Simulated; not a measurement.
## Molecular dynamics of SnH4O (part 1 of 3)

SnH4O, computed with RKS PBE0/def2-TZVP.

It belongs to a series of runs on one base structure; here: dynamics from the start.

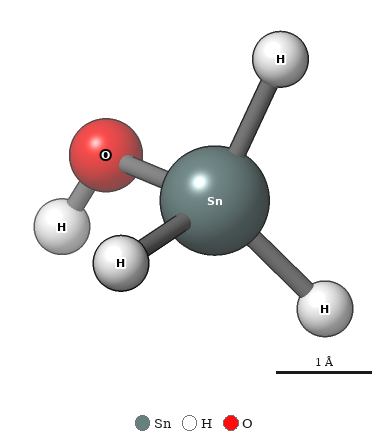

The input geometry (ball-and-stick view, seen at a tilt). Sticks mark near contacts. Bond lengths as drawn: H–O 0.96 Å, H–Sn 1.70 to 1.71 Å and O–Sn 1.97 Å.

## The input
```yaml
crystal:
  periodic: [false, false, false]
  atoms:
    - { symbol: Sn, position_ang: [0.007271, -0.07614, -0.019594] }
    - { symbol: H, position_ang: [-0.119784, 0.057642, 1.67986] }
    - { symbol: H, position_ang: [1.606325, 0.073752, -0.572001] }
    - { symbol: O, position_ang: [-0.895229, 1.472052, -0.838003] }
    - { symbol: H, position_ang: [-1.828465, 1.523829, -0.621898] }
    - { symbol: H, position_ang: [-0.753018, -1.502934, -0.574965] }
basis:
  gaussian: { orbitals: def2-TZVP }
hamiltonian:
  xc: pbe0
md:
  timestep: 0.5
  n_steps: 250
  ensemble: nvt_nose_hoover
  temperature: 100.0
  initial_velocities: maxwell_boltzmann
  seed: 338483
  nose_hoover: { tau: 100.0, chain_length: 5 }
```

Machine: 4 threads of AMD EPYC (Zen 3), 32 GiB of memory available, shared host.

Command:
```bash
dft run input.yaml --threads 4 --pin off --max-ram 5120MiB --backend cpu --events-out ev --progress --plain --runs-dir out
```

## Output
```
Engine: dft, x86_64-unknown-linux-gnu
Functional definition: PBE0
  parameter a = 0.25
  parameter kappa = 0.804
  parameter beta = 0.06672455060314922
  exchange = (1 - a)*pbe_x(kappa = kappa, mu = beta*pi^2/3) + a*exact_x
  correlation = pbe_c(beta = beta)
788 factors; their error is unknown
mean field evaluation 1: about -7936.7995 eV, gradient 5.7e1 eV
mean field evaluation 2: about -7915.3828 eV, gradient 1.2e2 eV
mean field evaluation 4: about -7942.0783 eV, gradient 2.5e0 eV
mean field evaluation 8: about -7942.0902 eV, gradient 2.5e-2 eV
mean field evaluation 16: about -7942.1694 eV, gradient 7.5e-5 eV
mean field -7942.16939474 eV, -291.8693418609 hartree, gradient 7.5e-5 eV, S^2 0.000000; 0 other end points of the search recorded, 0 dependent functions left out
the calculation of the forces begins
reference -7942.16942880 eV, -291.8693431128 hartree; 17, 17 occupied and 88, 88 virtual orbitals, 788 factors
md step     0: t =     0.00 fs  T =   100.0 K  F+E_penalty+E_count = -7942.16939474 eV  E_kin = 0.051704 eV  conserved = -7942.11769074 eV  (25 SCF iters)
these checks for a lower state are left out or cut short: starts, cluster_reference, orbital_swaps, neighbouring_geometries, increment
788 factors; their error is unknown
mean field -7942.16854951 eV, -291.8693107991 hartree, gradient 1.7e-5 eV, S^2 0.000000; 0 other end points of the search recorded, 0 dependent functions left out
the calculation of the forces begins
reference -7942.16858353 eV, -291.8693120496 hartree; 17, 17 occupied and 88, 88 virtual orbitals, 788 factors
md step     1: t =     0.50 fs  T =    98.4 K  F+E_penalty+E_count = -7942.16854951 eV  E_kin = 0.050877 eV  conserved = -7942.11767238 eV  (30 SCF iters)
[... from here on the SCF iterations and repeated set-up lines of each step are left out, up to the last step ...]
md step     2: t =     1.00 fs  T =    94.1 K  F+E_penalty+E_count = -7942.16627978 eV  E_kin = 0.048648 eV  conserved = -7942.11763163 eV  (30 SCF iters)
md step     3: t =     1.50 fs  T =    88.2 K  F+E_penalty+E_count = -7942.16320456 eV  E_kin = 0.045619 eV  conserved = -7942.11758618 eV  (30 SCF iters)
md step     4: t =     2.00 fs  T =    82.1 K  F+E_penalty+E_count = -7942.16002002 eV  E_kin = 0.042466 eV  conserved = -7942.11755495 eV  (30 SCF iters)
md step     5: t =     2.50 fs  T =    76.7 K  F+E_penalty+E_count = -7942.15721088 eV  E_kin = 0.039665 eV  conserved = -7942.11754745 eV  (30 SCF iters)
md step     6: t =     3.00 fs  T =    72.2 K  F+E_penalty+E_count = -7942.15490435 eV  E_kin = 0.037348 eV  conserved = -7942.11755896 eV  (30 SCF iters)
md step     7: t =     3.50 fs  T =    68.4 K  F+E_penalty+E_count = -7942.15293928 eV  E_kin = 0.035369 eV  conserved = -7942.11757498 eV  (30 SCF iters)
md step     8: t =     4.00 fs  T =    64.8 K  F+E_penalty+E_count = -7942.15108394 eV  E_kin = 0.033509 eV  conserved = -7942.11758137 eV  (30 SCF iters)
md step     9: t =     4.50 fs  T =    61.3 K  F+E_penalty+E_count = -7942.14925110 eV  E_kin = 0.031687 eV  conserved = -7942.11757269 eV  (30 SCF iters)
md step    10: t =     5.00 fs  T =    58.1 K  F+E_penalty+E_count = -7942.14758301 eV  E_kin = 0.030041 eV  conserved = -7942.11755405 eV  (30 SCF iters)
md step    11: t =     5.50 fs  T =    55.8 K  F+E_penalty+E_count = -7942.14637410 eV  E_kin = 0.028852 eV  conserved = -7942.11753705 eV  (31 SCF iters)
md step    12: t =     6.00 fs  T =    54.9 K  F+E_penalty+E_count = -7942.14589165 eV  E_kin = 0.028378 eV  conserved = -7942.11753326 eV  (30 SCF iters)
md step    13: t =     6.50 fs  T =    55.4 K  F+E_penalty+E_count = -7942.14619420 eV  E_kin = 0.028669 eV  conserved = -7942.11754876 eV  (31 SCF iters)
md step    14: t =     7.00 fs  T =    57.0 K  F+E_penalty+E_count = -7942.14703605 eV  E_kin = 0.029484 eV  conserved = -7942.11758126 eV  (31 SCF iters)
md step    15: t =     7.50 fs  T =    58.6 K  F+E_penalty+E_count = -7942.14790372 eV  E_kin = 0.030319 eV  conserved = -7942.11762043 eV  (31 SCF iters)
md step    16: t =     8.00 fs  T =    59.1 K  F+E_penalty+E_count = -7942.14817974 eV  E_kin = 0.030571 eV  conserved = -7942.11765129 eV  (45 SCF iters)
md step    17: t =     8.50 fs  T =    57.6 K  F+E_penalty+E_count = -7942.14737824 eV  E_kin = 0.029768 eV  conserved = -7942.11766014 eV  (30 SCF iters)
md step    18: t =     9.00 fs  T =    53.7 K  F+E_penalty+E_count = -7942.14535822 eV  E_kin = 0.027775 eV  conserved = -7942.11764124 eV  (30 SCF iters)
md step    19: t =     9.50 fs  T =    48.1 K  F+E_penalty+E_count = -7942.14241029 eV  E_kin = 0.024875 eV  conserved = -7942.11760104 eV  (30 SCF iters)
md step    20: t =    10.00 fs  T =    41.9 K  F+E_penalty+E_count = -7942.13915494 eV  E_kin = 0.021671 eV  conserved = -7942.11755633 eV  (31 SCF iters)
md step    21: t =    10.50 fs  T =    36.4 K  F+E_penalty+E_count = -7942.13628325 eV  E_kin = 0.018837 eV  conserved = -7942.11752592 eV  (31 SCF iters)
md step    22: t =    11.00 fs  T =    32.6 K  F+E_penalty+E_count = -7942.13426936 eV  E_kin = 0.016836 eV  conserved = -7942.11752002 eV  (31 SCF iters)
md step    23: t =    11.50 fs  T =    30.5 K  F+E_penalty+E_count = -7942.13321435 eV  E_kin = 0.015773 eV  conserved = -7942.11753461 eV  (30 SCF iters)
md step    24: t =    12.00 fs  T =    29.9 K  F+E_penalty+E_count = -7942.13290454 eV  E_kin = 0.015450 eV  conserved = -7942.11755533 eV  (30 SCF iters)
md step    25: t =    12.50 fs  T =    30.1 K  F+E_penalty+E_count = -7942.13302923 eV  E_kin = 0.015570 eV  conserved = -7942.11756707 eV  (30 SCF iters)
md step    26: t =    13.00 fs  T =    30.9 K  F+E_penalty+E_count = -7942.13341170 eV  E_kin = 0.015965 eV  conserved = -7942.11756298 eV  (30 SCF iters)
md step    27: t =    13.50 fs  T =    32.3 K  F+E_penalty+E_count = -7942.13411690 eV  E_kin = 0.016695 eV  conserved = -7942.11754714 eV  (30 SCF iters)
md step    28: t =    14.00 fs  T =    34.8 K  F+E_penalty+E_count = -7942.13539102 eV  E_kin = 0.017995 eV  conserved = -7942.11753107 eV  (30 SCF iters)
md step    29: t =    14.50 fs  T =    38.9 K  F+E_penalty+E_count = -7942.13748384 eV  E_kin = 0.020104 eV  conserved = -7942.11752723 eV  (30 SCF iters)
md step    30: t =    15.00 fs  T =    44.6 K  F+E_penalty+E_count = -7942.14045362 eV  E_kin = 0.023072 eV  conserved = -7942.11754309 eV  (30 SCF iters)
md step    31: t =    15.50 fs  T =    51.5 K  F+E_penalty+E_count = -7942.14404913 eV  E_kin = 0.026650 eV  conserved = -7942.11757770 eV  (30 SCF iters)
md step    32: t =    16.00 fs  T =    58.6 K  F+E_penalty+E_count = -7942.14772447 eV  E_kin = 0.030301 eV  conserved = -7942.11762142 eV  (31 SCF iters)
md step    33: t =    16.50 fs  T =    64.5 K  F+E_penalty+E_count = -7942.15079088 eV  E_kin = 0.033353 eV  conserved = -7942.11765899 eV  (30 SCF iters)
md step    34: t =    17.00 fs  T =    68.1 K  F+E_penalty+E_count = -7942.15265648 eV  E_kin = 0.035228 eV  conserved = -7942.11767535 eV  (30 SCF iters)
md step    35: t =    17.50 fs  T =    69.0 K  F+E_penalty+E_count = -7942.15306065 eV  E_kin = 0.035672 eV  conserved = -7942.11766269 eV  (30 SCF iters)
md step    36: t =    18.00 fs  T =    67.4 K  F+E_penalty+E_count = -7942.15219280 eV  E_kin = 0.034868 eV  conserved = -7942.11762566 eV  (30 SCF iters)
md step    37: t =    18.50 fs  T =    64.5 K  F+E_penalty+E_count = -7942.15061918 eV  E_kin = 0.033367 eV  conserved = -7942.11758045 eV  (30 SCF iters)
md step    38: t =    19.00 fs  T =    61.6 K  F+E_penalty+E_count = -7942.14903365 eV  E_kin = 0.031842 eV  conserved = -7942.11754693 eV  (30 SCF iters)
md step    39: t =    19.50 fs  T =    59.6 K  F+E_penalty+E_count = -7942.14795476 eV  E_kin = 0.030798 eV  conserved = -7942.11753743 eV  (30 SCF iters)
md step    40: t =    20.00 fs  T =    58.8 K  F+E_penalty+E_count = -7942.14753778 eV  E_kin = 0.030395 eV  conserved = -7942.11754994 eV  (30 SCF iters)
md step    41: t =    20.50 fs  T =    58.9 K  F+E_penalty+E_count = -7942.14760347 eV  E_kin = 0.030467 eV  conserved = -7942.11757067 eV  (30 SCF iters)
md step    42: t =    21.00 fs  T =    59.4 K  F+E_penalty+E_count = -7942.14784545 eV  E_kin = 0.030723 eV  conserved = -7942.11758384 eV  (30 SCF iters)
md step    43: t =    21.50 fs  T =    59.9 K  F+E_penalty+E_count = -7942.14807052 eV  E_kin = 0.030979 eV  conserved = -7942.11758123 eV  (30 SCF iters)
md step    44: t =    22.00 fs  T =    60.5 K  F+E_penalty+E_count = -7942.14832541 eV  E_kin = 0.031278 eV  conserved = -7942.11756587 eV  (31 SCF iters)
md step    45: t =    22.50 fs  T =    61.6 K  F+E_penalty+E_count = -7942.14885192 eV  E_kin = 0.031852 eV  conserved = -7942.11754889 eV  (31 SCF iters)
md step    46: t =    23.00 fs  T =    63.7 K  F+E_penalty+E_count = -7942.14991538 eV  E_kin = 0.032953 eV  conserved = -7942.11754292 eV  (25 SCF iters)
md step    47: t =    23.50 fs  T =    67.0 K  F+E_penalty+E_count = -7942.15160682 eV  E_kin = 0.034666 eV  conserved = -7942.11755591 eV  (31 SCF iters)
md step    48: t =    24.00 fs  T =    71.1 K  F+E_penalty+E_count = -7942.15371809 eV  E_kin = 0.036782 eV  conserved = -7942.11758733 eV  (30 SCF iters)
md step    49: t =    24.50 fs  T =    75.1 K  F+E_penalty+E_count = -7942.15575042 eV  E_kin = 0.038813 eV  conserved = -7942.11762780 eV  (31 SCF iters)
md step    50: t =    25.00 fs  T =    77.6 K  F+E_penalty+E_count = -7942.15706342 eV  E_kin = 0.040133 eV  conserved = -7942.11766204 eV  (30 SCF iters)
md step    51: t =    25.50 fs  T =    77.8 K  F+E_penalty+E_count = -7942.15711575 eV  E_kin = 0.040215 eV  conserved = -7942.11767490 eV  (30 SCF iters)
md step    52: t =    26.00 fs  T =    75.2 K  F+E_penalty+E_count = -7942.15570144 eV  E_kin = 0.038859 eV  conserved = -7942.11765871 eV  (30 SCF iters)
md step    53: t =    26.50 fs  T =    70.2 K  F+E_penalty+E_count = -7942.15306677 eV  E_kin = 0.036305 eV  conserved = -7942.11761859 eV  (30 SCF iters)
md step    54: t =    27.00 fs  T =    64.1 K  F+E_penalty+E_count = -7942.14982929 eV  E_kin = 0.033153 eV  conserved = -7942.11757147 eV  (30 SCF iters)
md step    55: t =    27.50 fs  T =    58.2 K  F+E_penalty+E_count = -7942.14671652 eV  E_kin = 0.030110 eV  conserved = -7942.11753766 eV  (30 SCF iters)
md step    56: t =    28.00 fs  T =    53.6 K  F+E_penalty+E_count = -7942.14425550 eV  E_kin = 0.027690 eV  conserved = -7942.11752909 eV  (30 SCF iters)
md step    57: t =    28.50 fs  T =    50.4 K  F+E_penalty+E_count = -7942.14258955 eV  E_kin = 0.026042 eV  conserved = -7942.11754260 eV  (30 SCF iters)
md step    58: t =    29.00 fs  T =    48.3 K  F+E_penalty+E_count = -7942.14152415 eV  E_kin = 0.024987 eV  conserved = -7942.11756309 eV  (30 SCF iters)
md step    59: t =    29.50 fs  T =    46.9 K  F+E_penalty+E_count = -7942.14075412 eV  E_kin = 0.024236 eV  conserved = -7942.11757416 eV  (30 SCF iters)
md step    60: t =    30.00 fs  T =    45.7 K  F+E_penalty+E_count = -7942.14011382 eV  E_kin = 0.023631 eV  conserved = -7942.11756822 eV  (30 SCF iters)
md step    61: t =    30.50 fs  T =    45.0 K  F+E_penalty+E_count = -7942.13969717 eV  E_kin = 0.023263 eV  conserved = -7942.11754948 eV  (30 SCF iters)
md step    62: t =    31.00 fs  T =    45.3 K  F+E_penalty+E_count = -7942.13979447 eV  E_kin = 0.023410 eV  conserved = -7942.11753052 eV  (30 SCF iters)
md step    63: t =    31.50 fs  T =    47.1 K  F+E_penalty+E_count = -7942.14069953 eV  E_kin = 0.024353 eV  conserved = -7942.11752487 eV  (25 SCF iters)
md step    64: t =    32.00 fs  T =    50.6 K  F+E_penalty+E_count = -7942.14249847 eV  E_kin = 0.026171 eV  conserved = -7942.11754050 eV  (30 SCF iters)
md step    65: t =    32.50 fs  T =    55.4 K  F+E_penalty+E_count = -7942.14494376 eV  E_kin = 0.028619 eV  conserved = -7942.11757611 eV  (30 SCF iters)
md step    66: t =    33.00 fs  T =    60.2 K  F+E_penalty+E_count = -7942.14747448 eV  E_kin = 0.031147 eV  conserved = -7942.11762104 eV  (30 SCF iters)
md step    67: t =    33.50 fs  T =    64.0 K  F+E_penalty+E_count = -7942.14938416 eV  E_kin = 0.033065 eV  conserved = -7942.11765873 eV  (30 SCF iters)
md step    68: t =    34.00 fs  T =    65.4 K  F+E_penalty+E_count = -7942.15008031 eV  E_kin = 0.033795 eV  conserved = -7942.11767332 eV  (31 SCF iters)
md step    69: t =    34.50 fs  T =    64.0 K  F+E_penalty+E_count = -7942.14933104 eV  E_kin = 0.033112 eV  conserved = -7942.11765724 eV  (30 SCF iters)
md step    70: t =    35.00 fs  T =    60.4 K  F+E_penalty+E_count = -7942.14738029 eV  E_kin = 0.031250 eV  conserved = -7942.11761639 eV  (30 SCF iters)
md step    71: t =    35.50 fs  T =    55.7 K  F+E_penalty+E_count = -7942.14485483 eV  E_kin = 0.028818 eV  conserved = -7942.11756868 eV  (30 SCF iters)
md step    72: t =    36.00 fs  T =    51.3 K  F+E_penalty+E_count = -7942.14248914 eV  E_kin = 0.026529 eV  conserved = -7942.11753493 eV  (30 SCF iters)
md step    73: t =    36.50 fs  T =    48.2 K  F+E_penalty+E_count = -7942.14080749 eV  E_kin = 0.024896 eV  conserved = -7942.11752703 eV  (30 SCF iters)
md step    74: t =    37.00 fs  T =    46.5 K  F+E_penalty+E_count = -7942.13994178 eV  E_kin = 0.024055 eV  conserved = -7942.11754150 eV  (30 SCF iters)
md step    75: t =    37.50 fs  T =    46.1 K  F+E_penalty+E_count = -7942.13968169 eV  E_kin = 0.023812 eV  conserved = -7942.11756316 eV  (30 SCF iters)
md step    76: t =    38.00 fs  T =    46.1 K  F+E_penalty+E_count = -7942.13970277 eV  E_kin = 0.023860 eV  conserved = -7942.11757598 eV  (30 SCF iters)
md step    77: t =    38.50 fs  T =    46.4 K  F+E_penalty+E_count = -7942.13981259 eV  E_kin = 0.024014 eV  conserved = -7942.11757239 eV  (30 SCF iters)
md step    78: t =    39.00 fs  T =    47.1 K  F+E_penalty+E_count = -7942.14006821 eV  E_kin = 0.024327 eV  conserved = -7942.11755649 eV  (30 SCF iters)
md step    79: t =    39.50 fs  T =    48.4 K  F+E_penalty+E_count = -7942.14071597 eV  E_kin = 0.025034 eV  conserved = -7942.11754006 eV  (30 SCF iters)
md step    80: t =    40.00 fs  T =    51.0 K  F+E_penalty+E_count = -7942.14200955 eV  E_kin = 0.026378 eV  conserved = -7942.11753574 eV  (25 SCF iters)
md step    81: t =    40.50 fs  T =    55.0 K  F+E_penalty+E_count = -7942.14401222 eV  E_kin = 0.028415 eV  conserved = -7942.11755084 eV  (31 SCF iters)
md step    82: t =    41.00 fs  T =    59.8 K  F+E_penalty+E_count = -7942.14648108 eV  E_kin = 0.030905 eV  conserved = -7942.11758400 eV  (31 SCF iters)
md step    83: t =    41.50 fs  T =    64.5 K  F+E_penalty+E_count = -7942.14888857 eV  E_kin = 0.033331 eV  conserved = -7942.11762516 eV  (31 SCF iters)
md step    84: t =    42.00 fs  T =    67.8 K  F+E_penalty+E_count = -7942.15058171 eV  E_kin = 0.035055 eV  conserved = -7942.11765885 eV  (30 SCF iters)
md step    85: t =    42.50 fs  T =    68.8 K  F+E_penalty+E_count = -7942.15102560 eV  E_kin = 0.035555 eV  conserved = -7942.11767036 eV  (30 SCF iters)
md step    86: t =    43.00 fs  T =    67.0 K  F+E_penalty+E_count = -7942.15003286 eV  E_kin = 0.034647 eV  conserved = -7942.11765293 eV  (30 SCF iters)
md step    87: t =    43.50 fs  T =    63.0 K  F+E_penalty+E_count = -7942.14786689 eV  E_kin = 0.032586 eV  conserved = -7942.11761255 eV  (30 SCF iters)
md step    88: t =    44.00 fs  T =    58.0 K  F+E_penalty+E_count = -7942.14514727 eV  E_kin = 0.029974 eV  conserved = -7942.11756654 eV  (30 SCF iters)
md step    89: t =    44.50 fs  T =    53.2 K  F+E_penalty+E_count = -7942.14258285 eV  E_kin = 0.027498 eV  conserved = -7942.11753480 eV  (30 SCF iters)
md step    90: t =    45.00 fs  T =    49.6 K  F+E_penalty+E_count = -7942.14066711 eV  E_kin = 0.025643 eV  conserved = -7942.11752840 eV  (31 SCF iters)
md step    91: t =    45.50 fs  T =    47.4 K  F+E_penalty+E_count = -7942.13950752 eV  E_kin = 0.024519 eV  conserved = -7942.11754344 eV  (31 SCF iters)
md step    92: t =    46.00 fs  T =    46.3 K  F+E_penalty+E_count = -7942.13888185 eV  E_kin = 0.023923 eV  conserved = -7942.11756469 eV  (30 SCF iters)
md step    93: t =    46.50 fs  T =    45.5 K  F+E_penalty+E_count = -7942.13846802 eV  E_kin = 0.023547 eV  conserved = -7942.11757607 eV  (30 SCF iters)
md step    94: t =    47.00 fs  T =    44.9 K  F+E_penalty+E_count = -7942.13809019 eV  E_kin = 0.023225 eV  conserved = -7942.11757024 eV  (30 SCF iters)
md step    95: t =    47.50 fs  T =    44.6 K  F+E_penalty+E_count = -7942.13783463 eV  E_kin = 0.023039 eV  conserved = -7942.11755160 eV  (31 SCF iters)
md step    96: t =    48.00 fs  T =    45.0 K  F+E_penalty+E_count = -7942.13798596 eV  E_kin = 0.023260 eV  conserved = -7942.11753245 eV  (31 SCF iters)
md step    97: t =    48.50 fs  T =    46.7 K  F+E_penalty+E_count = -7942.13883817 eV  E_kin = 0.024172 eV  conserved = -7942.11752607 eV  (26 SCF iters)
md step    98: t =    49.00 fs  T =    50.0 K  F+E_penalty+E_count = -7942.14048729 eV  E_kin = 0.025863 eV  conserved = -7942.11754037 eV  (31 SCF iters)
md step    99: t =    49.50 fs  T =    54.4 K  F+E_penalty+E_count = -7942.14270608 eV  E_kin = 0.028110 eV  conserved = -7942.11757434 eV  (30 SCF iters)
md step   100: t =    50.00 fs  T =    58.8 K  F+E_penalty+E_count = -7942.14495951 eV  E_kin = 0.030388 eV  conserved = -7942.11761780 eV  (30 SCF iters)
md step   101: t =    50.50 fs  T =    61.9 K  F+E_penalty+E_count = -7942.14656448 eV  E_kin = 0.032029 eV  conserved = -7942.11765469 eV  (31 SCF iters)
md step   102: t =    51.00 fs  T =    62.8 K  F+E_penalty+E_count = -7942.14694191 eV  E_kin = 0.032469 eV  conserved = -7942.11766921 eV  (31 SCF iters)
md step   103: t =    51.50 fs  T =    60.9 K  F+E_penalty+E_count = -7942.14586195 eV  E_kin = 0.031481 eV  conserved = -7942.11765339 eV  (30 SCF iters)
md step   104: t =    52.00 fs  T =    56.7 K  F+E_penalty+E_count = -7942.14356552 eV  E_kin = 0.029299 eV  conserved = -7942.11761242 eV  (30 SCF iters)
md step   105: t =    52.50 fs  T =    51.3 K  F+E_penalty+E_count = -7942.14068189 eV  E_kin = 0.026533 eV  conserved = -7942.11756375 eV  (30 SCF iters)
md step   106: t =    53.00 fs  T =    46.2 K  F+E_penalty+E_count = -7942.13795966 eV  E_kin = 0.023908 eV  conserved = -7942.11752855 eV  (30 SCF iters)
md step   107: t =    53.50 fs  T =    42.5 K  F+E_penalty+E_count = -7942.13594314 eV  E_kin = 0.021958 eV  conserved = -7942.11751976 eV  (30 SCF iters)
```

Timing: the PBE0/def2-TZVP dynamics run behind this (6 atoms in its input) took 4.9 min of wall time on 4 threads of AMD EPYC 7R43 (Zen 3). The machine was shared, so the time is rough. The program was a development build.
